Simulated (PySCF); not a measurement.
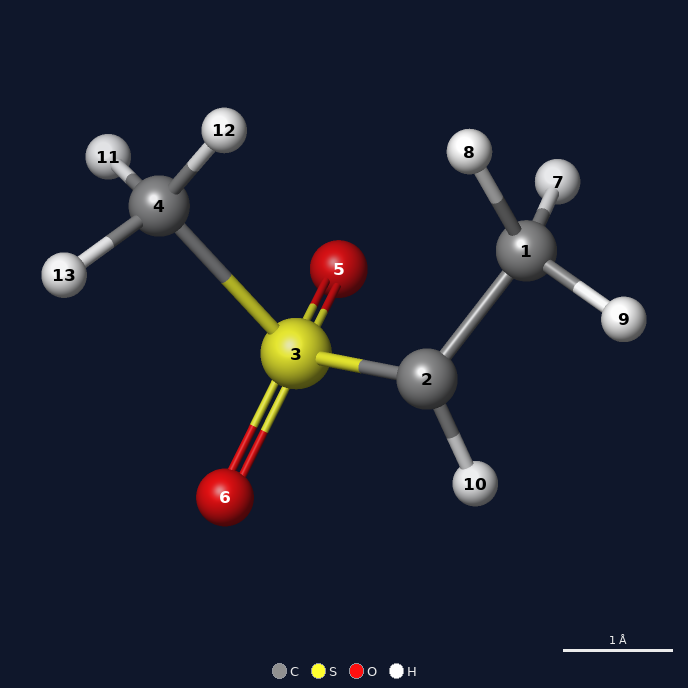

The atoms are numbered. Charge −1, singlet. Geometry: a distorted geometry made from a computed GFN2-xTB structure, not a minimum.

Which atoms are bonded, and how long are the bonds?

```json
{"bond": "C1–C2", "length (Å)": "1.493", "order": "single"}
{"bond": "C1–H7", "length (Å)": "1.183", "order": "single"}
{"bond": "C1–H8", "length (Å)": "1.343", "order": "single"}
{"bond": "C1–H9", "length (Å)": "1.252", "order": "single"}
{"bond": "C2–S3", "length (Å)": "1.712", "order": "single"}
{"bond": "C2–H10", "length (Å)": "1.151", "order": "single"}
{"bond": "S3–C4", "length (Å)": "1.974", "order": "single"}
{"bond": "S3–O5", "length (Å)": "1.486", "order": "double"}
{"bond": "S3–O6", "length (Å)": "1.478", "order": "double"}
{"bond": "C4–H11", "length (Å)": "1.128", "order": "single"}
{"bond": "C4–H12", "length (Å)": "1.199", "order": "single"}
{"bond": "C4–H13", "length (Å)": "1.236", "order": "single"}
```

Run time: the PBE0/pcSseg-1 NMR shielding run behind this (13 atoms in its input) took 13 s of wall time on one thread (processor not recorded).
